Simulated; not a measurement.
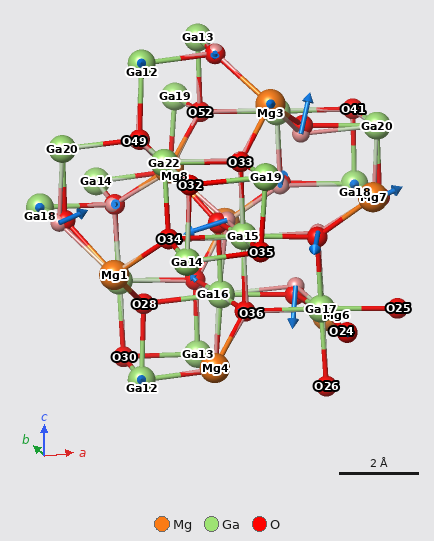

A relaxation of a defect cell of composition Mg8Ga15O32. The starting structure is drawn faded, the final one solid; blue arrows show the displacements, 5 times their true length.

The picture is a ball-and-stick view of the atoms within 5.0 Å of the atom that moves most (axes of the cell of the calculation (origin shifted)), seen slightly off an axis.

Computed with DFT, PBEsol, PAW, plane waves. (plane-wave cutoff 420 eV; k-point mesh 1 × 1 × 1; mesh shifted by (0.25, 0.25, 0.25); collinear spin; atoms relaxed in a fixed cell; force threshold 0.03 eV/Å; at most 80 steps)

Question: What happened in the run?

Answer: An O atom moves most: 0.24 Å along [−3 0 −1]. By element the largest moves are O 0.24 Å, Mg 0.06 Å, Ga 0.06 Å. The lattice vectors keep their values. Near-neighbour distances that change, for instance: Ga–O 2.037 → 1.937 Å, Ga–O 2.018 → 1.939 Å, Ga–O 1.969 → 2.028 Å, Ga–O 2.053 → 1.995 Å. Among the angles between lasting bonds that change: O–Ga–O 82.7° → 96.4°, O–Ga–O 84.0° → 96.4°, O–Ga–O 85.3° → 96.4°. The energy falls by 1.202 eV per cell of the calculation in 4 geometry steps. The largest force component goes from 1.3 to 0.0078 eV/Å. The run took 28 s on 1 × NVIDIA H100 80GB HBM3 with 2 threads of AMD EPYC 7R13 Processor, peak memory 1.4 GiB.

Limits of the set-up: the periodic images lie only 8.4 Å apart, so the values are limited by the cell's size.
